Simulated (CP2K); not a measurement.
# Aminocyclopropane: C 1s absorption

Aminocyclopropane (C₃H₇N) as a free molecule: its C 1s excitations, computed by linear-response time-dependent DFT in CP2K (PBE with 45 % exact exchange, aug-cc-pVDZ basis) at a relaxed geometry; the core level is corrected by the GW2X method. Each line is drawn as a Gaussian of 0.5 eV full width. Dashed lines mark the ionisation thresholds.

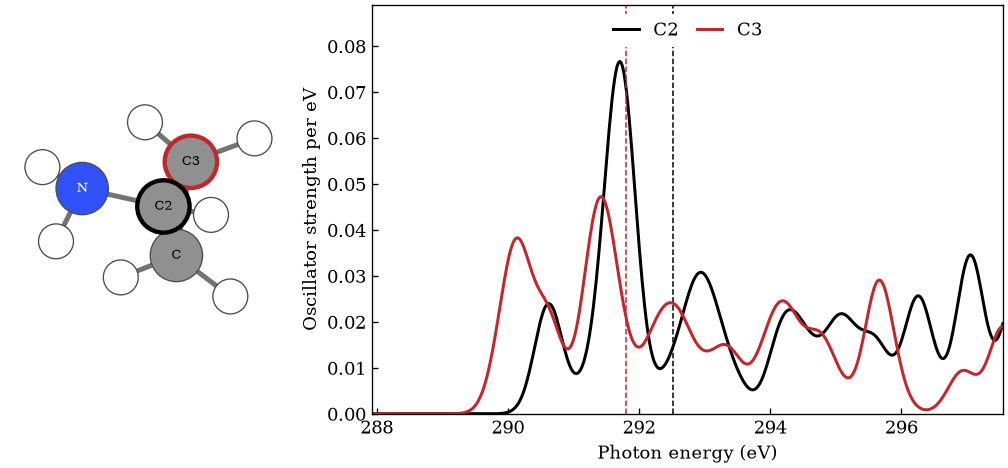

The first maxima lie at 290.1 eV for C3 (bonded to two C and two H) and 290.6 eV, a weak one, for C2 (bonded to two C, N and H). The level of C2 is the deepest: its ionisation energy, 292.5 eV, exceeds that of C3 by 0.7 eV. C3 stands for two atoms with the same bonds; the curves are for one atom. Against measured spectra such C 1s lines come out up to 2.5 eV too high, by how much varies from molecule to molecule. Vibrations aren't included. Past the threshold the finite basis replaces the continuum by separate lines, which shouldn't be read one by one.

The run (CP2K, core-level spectrum, PBEh(45%), all-electron, C3H7N, 11 atoms, basis aug-cc-pVDZ) took 35 s on 2 threads of Arm Neoverse N1, shared host.
